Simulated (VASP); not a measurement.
# GW-BSE spectrum of WS2 (Tungstenite)

What does the electron-hole attraction do to the spectrum of WS2 (Tungstenite)? The cell has space group P6_3/mmc. The start is a cell from a database of measured crystal structures.

Method: LDA, no spin polarisation; plane waves and PAW (W, S), in the first sound run; inputs show where later runs differ, in VASP 6.6.1.

The database entry behind the starting cell differs from later determinations by our own check (an axis about 1.4 % long against later determinations), so it need not match the best structure at ambient conditions.

### 1. Starting point

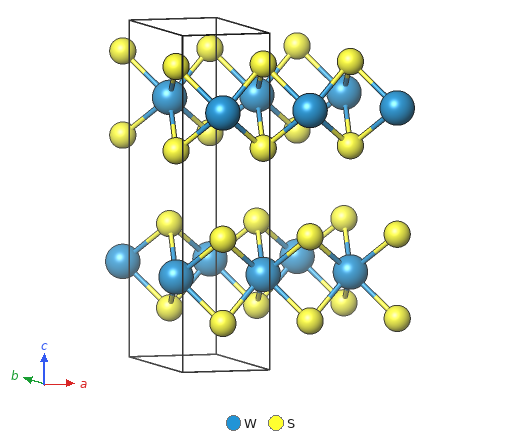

Start, viewed from a free direction; tungsten blue, sulfur yellow. 3×2×1 cells are drawn.

Coordinates:

```
W S
1.0
     3.18000    0.00000    0.00000
    -1.59000    2.75396    0.00000
     0.00000    0.00000   12.50000
W S
2 4
Direct
  0.33333 0.66667 0.25000
  0.66667 0.33333 0.75000
  0.33333 0.66667 0.62500
  0.66667 0.33333 0.12500
  0.33333 0.66667 0.87500
  0.66667 0.33333 0.37500
```

### 2. Relaxation

The atoms are relaxed first inside the given cell, which is kept (ISIF = 2), since band edges depend on the positions.

Contents of INCAR:

```
SYSTEM = WS2
PREC = Accurate
ENCUT = 400
EDIFF = 1E-06
NELM = 100
ISMEAR = 0
SIGMA = 0.05
LREAL = .FALSE.
ALGO = Normal
GGA = CA
NBANDS = 24
LASPH = .TRUE.
LWAVE = .FALSE.
LCHARG = .FALSE.
KPAR = 8
IBRION = 2
NSW = 60
ISIF = 2
EDIFFG = -0.01
```

Contents of POSCAR:

```
WS2
1.0
    3.1800000000      0.0000000000      0.0000000000
   -1.5900000000      2.7539607840      0.0000000000
    0.0000000000      0.0000000000     12.5000000000
W S
2 4
Direct
    0.3333333333      0.6666666667      0.2500000000
    0.6666666667      0.3333333333      0.7500000000
    0.3333333333      0.6666666667      0.6250000000
    0.6666666667      0.3333333333      0.1250000000
    0.3333333333      0.6666666667      0.8750000000
    0.6666666667      0.3333333333      0.3750000000
```

Contents of KPOINTS:

```
Automatic mesh
0
Gamma
7 7 2
0 0 0
```

PAW data sets: W and S (PBE family, release 64).

Launch:

```console
mpirun -np 8 vasp_std
```

Output:

```text
[banner, memory and clock lines left out]
running    8 mpi-ranks, on    1 nodes
 distrk:  each k-point on    1 cores,    8 groups
 distr:  one band on    1 cores,    1 groups

 POSCAR found type information on POSCAR W S
 POSCAR found :  2 types and       6 ions
|                                                                             |
|           W    W    AA    RRRRR   N    N  II  N    N   GGGG   !!!           |
|           W    W   A  A   R    R  NN   N  II  NN   N  G    G  !!!           |
|           W    W  A    A  R    R  N N  N  II  N N  N  G       !!!           |
|           W WW W  AAAAAA  RRRRR   N  N N  II  N  N N  G  GGG   !            |
|           WW  WW  A    A  R   R   N   NN  II  N   NN  G    G                |
|           W    W  A    A  R    R  N    N  II  N    N   GGGG   !!!           |
|                                                                             |
|     For optimal performance we recommend to set                             |
|       NCORE = 2 up to number-of-cores-per-socket                            |
|     NCORE specifies how many cores store one orbital (NPAR=cpu/NCORE).      |
|     This setting can greatly improve the performance of VASP for DFT.       |
|     The default, NCORE=1 might be grossly inefficient on modern             |
|     multi-core architectures or massively parallel machines. Do your        |
|     Unfortunately you need to use the default for GW and RPA                |
|     calculations (for HF NCORE is supported but not extensively tested      |
|     yet).                                                                   |
|                                                                             |

|                                                                             |
|               ----> ADVICE to this user running VASP <----                  |
|                                                                             |
|     You enforced a specific xc type in the INCAR file but a different       |
|     [... a line on the potential file left out ...]
|     I HOPE YOU KNOW WHAT YOU ARE DOING!                                     |
|                                                                             |

 LDA part: xc-table for (Slater(with rela. corr.)+CA(PZ))
 , standard interpolation
 POSCAR, INCAR and KPOINTS ok, starting setup
 FFT: planning ... GRIDC
 FFT: planning ... GRID_SOFT
 FFT: planning ... GRID
 WAVECAR not read
 entering main loop
       N       E                     dE             d eps       ncg     rms          rms(c)
DAV:   1     0.155476498857E+03    0.15548E+03   -0.13996E+04   768   0.108E+03
DAV:   2    -0.432457550148E+02   -0.19872E+03   -0.19052E+03  1072   0.252E+02
DAV:   3    -0.552602250606E+02   -0.12014E+02   -0.11925E+02  1040   0.628E+01
DAV:   4    -0.555335598427E+02   -0.27333E+00   -0.27287E+00  1040   0.105E+01
DAV:   5    -0.555395873593E+02   -0.60275E-02   -0.60241E-02  1064   0.134E+00    0.419E+01
DAV:   6    -0.531477861383E+02    0.23918E+01   -0.10829E+01  1144   0.162E+01    0.183E+01
DAV:   7    -0.528551490138E+02    0.29264E+00   -0.36080E+00  1032   0.106E+01    0.945E+00
DAV:   8    -0.527007070032E+02    0.15444E+00   -0.47217E-01  1088   0.447E+00    0.142E+00
DAV:   9    -0.526938843065E+02    0.68227E-02   -0.79101E-02  1072   0.150E+00    0.523E-01
DAV:  10    -0.526922349524E+02    0.16494E-02   -0.14074E-02  1096   0.684E-01    0.361E-01
DAV:  11    -0.526921577402E+02    0.77212E-04   -0.15778E-03  1088   0.232E-01    0.133E-01
DAV:  12    -0.526920813697E+02    0.76370E-04   -0.31646E-04  1088   0.115E-01    0.577E-02
DAV:  13    -0.526920793519E+02    0.20178E-05   -0.32665E-05  1056   0.296E-02    0.875E-03
DAV:  14    -0.526920790442E+02    0.30769E-06   -0.28934E-06   888   0.930E-03
   1 F= -.52692079E+02 E0= -.52692079E+02  d E =-.526921E+02
 curvature:   0.00 expect dE= 0.000E+00 dE for cont linesearch  0.000E+00
 trial: gam= 0.00000 g(F)=  0.139E-01 g(S)=  0.000E+00 ort = 0.000E+00 (trialstep = 0.100E+01)
 search vector abs. value=  0.139E-01
 bond charge predicted
       N       E                     dE             d eps       ncg     rms          rms(c)
DAV:   1    -0.526959884373E+02   -0.39091E-02   -0.75784E-01   768   0.412E+00    0.596E-01
DAV:   2    -0.526993176969E+02   -0.33293E-02   -0.42540E-02   992   0.137E+00    0.668E-01
DAV:   3    -0.526992973572E+02    0.20340E-04   -0.61168E-04   992   0.156E-01    0.538E-01
DAV:   4    -0.526992516973E+02    0.45660E-04   -0.14086E-03   936   0.187E-01    0.107E-01
DAV:   5    -0.526991896457E+02    0.62052E-04   -0.28843E-04   928   0.968E-02    0.324E-02
DAV:   6    -0.526991817150E+02    0.79307E-05   -0.20487E-05  1032   0.251E-02    0.365E-02
DAV:   7    -0.526991716600E+02    0.10055E-04   -0.25935E-05   944   0.247E-02    0.870E-03
DAV:   8    -0.526991714437E+02    0.21637E-06   -0.71875E-06   896   0.133E-02
   2 F= -.52699171E+02 E0= -.52699171E+02  d E =-.709240E-02
 trial-energy change:   -0.007092  1 .order   -0.007056   -0.013863   -0.000249
 step:   1.0180(harm=  1.0183)  dis= 0.01316  next Energy=   -52.699174 (dE=-0.709E-02)
 reached required accuracy - stopping structural energy minimisation
```

The job ended after 12 s (8 MPI ranks of AMD EPYC 9R14 (Zen 4), shared host; peak memory 1.4 GiB).

The logs omit lines about the potential files and the build; timing stands in the text.

From OUTCAR (step 2):

```text
ion  position               nearest neighbor table
   1  0.333  0.667  0.250-   4 2.41   6 2.41   4 2.41   6 2.41   4 2.41   6 2.41
   2  0.667  0.333  0.750-   3 2.41   5 2.41   3 2.41   5 2.41   3 2.41   5 2.41
   3  0.333  0.667  0.625-   2 2.41   2 2.41   2 2.41
   4  0.667  0.333  0.125-   1 2.41   1 2.41   1 2.41
   5  0.333  0.667  0.875-   2 2.41   2 2.41   2 2.41
   6  0.667  0.333  0.375-   1 2.41   1 2.41   1 2.41

  LATTYP: Found a hexagonal cell.
 ALAT       =     3.1800000000
 C/A-ratio  =     3.9308176101

 Subroutine GETGRP returns: Found 24 space group operations
 (whereof 12 operations were pure point group operations)

The static configuration has the point symmetry D_3d.
 The point group associated with its full space group is D_6h.

 Found     16 irreducible k-points:

   k-points           NKPTS =     16   k-points in BZ     NKDIM =     16   number of bands    NBANDS=     24

   dimension x,y,z NGX =    24 NGY =   24 NGZ =   84
   dimension x,y,z NGXF=    48 NGYF=   48 NGZF=  168

   ENCUT  =  400.0 eV  29.40 Ry    5.42 a.u.   5.19  5.19 20.38*2*pi/ulx,y,z

   NELECT =      36.0000    total number of electrons

 k-points in reciprocal lattice and weights: Automatic mesh
   0.00000000  0.00000000  0.00000000       0.010
   0.14285714  0.00000000  0.00000000       0.061
   0.28571429  0.00000000  0.00000000       0.061
   0.42857143  0.00000000  0.00000000       0.061
   0.14285714  0.14285714  0.00000000       0.061
   0.28571429  0.14285714  0.00000000       0.122
   0.42857143  0.14285714  0.00000000       0.061
   0.28571429  0.28571429  0.00000000       0.061
   0.00000000  0.00000000  0.50000000       0.010
[...]
0.42857143  0.14285714  0.50000000       0.061
   0.28571429  0.28571429  0.50000000       0.061

 average (electrostatic) potential at core
       1 -39.9438       2 -39.9438       3 -86.0386       4 -86.0386       5 -86.0386
       6 -86.0386

 E-fermi :   6.0802

 k-point     1 :       0.0000    0.0000    0.0000
  band No.  band energies     occupation
    ...
     14       3.5197      2.00000
     15       3.5197      2.00000
     16       4.3315      2.00000
     17       4.7289      2.00000
     18       5.8653      2.00000
     19       8.0910      0.00000
     20       8.0910      0.00000
     21       8.0987      0.00000
     22       8.0987      0.00000
     23       8.2376      0.00000
    ...

 k-point     2 :       0.1429    0.0000    0.0000
  band No.  band energies     occupation
    ...
     14       3.0540      2.00000
     15       3.5719      2.00000
     16       4.4904      2.00000
     17       4.6952      2.00000
     18       5.2387      2.00000
     19       7.5659      0.00000
     20       7.8972      0.00000
     21       7.9417      0.00000
     22       8.1117      0.00000
     23       8.1132      0.00000
    ...

 k-point     3 :       0.2857    0.0000    0.0000
  band No.  band energies     occupation
    ...
     14       3.2588      2.00000
     15       3.3293      2.00000
     16       3.8567      2.00000
     17       4.0219      2.00000
     18       4.2058      2.00000
     19       7.2826      0.00000
     20       7.6445      0.00000
     21       7.8120      0.00000
     22       8.1665      0.00000
     23       8.3374      0.00000
    ...

  Total       -3.3160427     -3.3160427     -0.8324131      0.0000000      0.0000000     -0.0000000
  in kB      -48.5328523    -48.5328523    -12.1830105      0.0000000      0.0000000     -0.0000000
  external PRESSURE =     -36.4162383 kB  Pullay stress =       0.0000000 kB

  energy-cutoff  :      400.00
  volume of cell :      109.47
      direct lattice vectors                 reciprocal lattice vectors
     3.180000000  0.000000000  0.000000000     0.314465409  0.181556688  0.000000000
    -1.590000000  2.753960784  0.000000000     0.000000000  0.363113377  0.000000000
     0.000000000  0.000000000 12.500000000     0.000000000  0.000000000  0.080000000

 POSITION                                       TOTAL-FORCE (eV/Angst)
 -----------------------------------------------------------------------------------
     -0.00000      1.83597      3.12500        -0.000000      0.000000      0.000000
      1.59000      0.91799      9.37500        -0.000000      0.000000      0.000000
     -0.00000      1.83597      7.82543         0.000000      0.000000      0.004805
      1.59000      0.91799      1.57543        -0.000000     -0.000000      0.004805
     -0.00000      1.83597     10.92457         0.000000     -0.000000     -0.004805
      1.59000      0.91799      4.67457        -0.000000      0.000000     -0.004805
 -----------------------------------------------------------------------------------
    total drift:                               -0.000000      0.000000     -0.000000

  FREE ENERGIE OF THE ION-ELECTRON SYSTEM (eV)
  ---------------------------------------------------
  free  energy   TOTEN  =       -52.6991714437 eV

  energy  without entropy=      -52.6991714437  energy(sigma->0) =      -52.69917144

 reached required accuracy - stopping structural energy minimisation

[... 3 further parts left out ...]
```

CONTCAR:

```
WS2
   1.00000000000000
     3.1800000000000002    0.0000000000000000    0.0000000000000000
    -1.5900000000000001    2.7539607840000002    0.0000000000000000
     0.0000000000000000    0.0000000000000000   12.5000000000000000
  W               S
     2     4
Direct
     0.3333333332999970    0.6666666667000030    0.2500000000000000
     0.6666666667000030    0.3333333332999970    0.7500000000000000
     0.3333333332999970    0.6666666667000030    0.6260344508569085
     0.6666666667000030    0.3333333332999970    0.1260344508569085
     0.3333333332999970    0.6666666667000030    0.8739655491430915
     0.6666666667000030    0.3333333332999970    0.3739655491430915
```

The PAW data sets were made with PBE, though LDA sets exist; this is a small mismatch. The data set W keeps the semicore shell frozen, which is cheaper and a little less accurate. The run keeps the 24 symmetry operations of its start, so it cannot find a distortion of lower symmetry.

Step by step:

| step | energy less that of the first step (eV) | largest force (eV/Å) |
| --- | --- | --- |
| 1 | 0.0000 | 0.2680 |
| 2 | -0.0071 | 0.0048 |

The atoms that moved most (Å):

| atom | dx | dy | dz | length |
| --- | --- | --- | --- | --- |
| S3 | 0.000 | 0.000 | 0.013 | 0.013 |
| S5 | 0.000 | 0.000 | -0.013 | 0.013 |
| S6 | 0.000 | 0.000 | -0.013 | 0.013 |
| S4 | 0.000 | 0.000 | 0.013 | 0.013 |

The relaxed structure:

```xyz
6
Lattice="3.1800 0.0000 0.0000 -1.5900 2.7540 0.0000 0.0000 0.0000 12.5000" Properties=species:S:1:pos:R:3 pbc="T T T"
W     0.0000    1.8360    3.1250
W     1.5900    0.9180    9.3750
S     0.0000    1.8360    7.8254
S     1.5900    0.9180    1.5754
S     0.0000    1.8360   10.9246
S     1.5900    0.9180    4.6746
```

Numbers from this step:

```yaml
free_energy_toten: -52.6992 eV
fermi_energy: 6.080 eV
pressure: -3.642 GPa
```

At LDA, with these data sets, the largest force is down to 0.0048 eV/Å.

(Continued in part 2 of 4.)

[Lines on the potential files, build, host, timing and source positions are cut from VASP's logs without a mark.]

[Logs are printed without paths, hosts, clocks, repeated set-up lines and the standing remarks that a program may print on its own settings, such as how far it seeks lower states.]

[Hosts, paths, dates, database ids (printed as entryN), source tags and the programs' standing remarks are cut or masked in the printed files.]

[Pressures printed for these runs are not shown converged in the cutoff: they can be off by several GPa and have the wrong sign.]

[In band tables of VASP the shares of atoms and orbitals are scaled to a sum of 1 inside the atoms' spheres.]
